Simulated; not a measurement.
Single-point calculation, with input and output: CHClInNO

CHClInNO, SMILES O=C=[N][InH][Cl], computed with RPA (PBE)/def2-SVP, RKS, core potentials def2-SVP.

A bond length was changed on purpose from its optimised value.

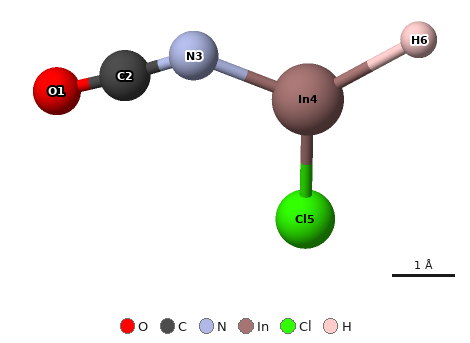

*The input geometry (ball-and-stick view, seen at a tilt; atoms are numbered from 1 in the order of the input). Sticks mark near contacts.*

Bond lengths as drawn: Cl–In 2.32 Å, C–N 1.21 Å, C–O 1.17 Å, H–In 2.19 Å and In–N 2.02 Å.

Input file:
```yaml
crystal:
  periodic: [false, false, false]
  atoms:
    - {symbol: O, position_ang: [1.941769, -2.614519, -0.208869]}
    - {symbol: C, position_ang: [1.210369, -1.765019, 0.112331]}
    - {symbol: N, position_ang: [0.450469, -0.921019, 0.515131]}
    - {symbol: In, position_ang: [-0.430431, 0.733781, -0.235669]}
    - {symbol: Cl, position_ang: [0.186769, 1.087881, -2.438969]}
    - {symbol: H, position_ang: [-1.790100, 2.008300, 0.921200]}
basis:
  gaussian: {orbitals: def2-SVP}
hamiltonian: {xc: pbe}
correlation: {method: rpa, frozen_orbitals: {C: 1, Cl: 5, H: 0, In: 4, "N": 1, O: 1}}
accuracy: high
```

Machine: 1 thread of Arm Neoverse V1, 24 GiB of memory available, shared host.

Launched with:
```bash
dft run job.yaml --threads 1 --pin off --max-ram 3480MiB --events-out events.jsonl --progress --plain --runs-dir runs
```

Log:
```
Functional definition: PBE
  name "PBE"
  parameter kappa = 0.804
  parameter beta = 0.06672455060314922
  exchange = pbe_x(kappa = kappa, mu = beta*pi^2/3)
  correlation = pbe_c(beta = beta)
2011 factors; integrals over basis functions are off by at most 7.7e-9 eV
mean field evaluation 1: about -22262.0007 eV, gradient 6.2e1 eV
mean field evaluation 2: about -22261.9875 eV, gradient 6.2e1 eV
mean field evaluation 4: about -22265.0127 eV, gradient 3.6e1 eV
mean field evaluation 8: about -22270.0577 eV, gradient 1.1e0 eV
mean field evaluation 16: about -22270.0597 eV, gradient 4.4e-4 eV
mean field evaluation 32: about -22218.3696 eV, gradient 5.9e1 eV
mean field -22270.05971413 eV, -818.4095993058 hartree, gradient 4.1e-8 eV, S^2 0.000000; 0 other end points of the search recorded, 0 dependent functions left out
12 core orbitals not correlated: weight in the atoms' cores, before any rotation towards them, 1.000 or more for the frozen orbitals, at most 0.000 for the correlated occupied ones
reference -22209.08335396 eV, -816.1687594005 hartree; 18, 18 occupied and 61, 61 virtual orbitals, 2011 factors
Total energy: -22237.48333498 eV, -817.2124394531 hartree
```

Results in brief:

- outcome: converged
- total energy: −817.212439 hartree
- SCF energy: −818.409599 hartree
- correlation energy: −1.043680 hartree
- basis functions: 91
- SCF solution under orbital rotations: stable
- wall time: 18 s
- peak memory: 0.39 GiB
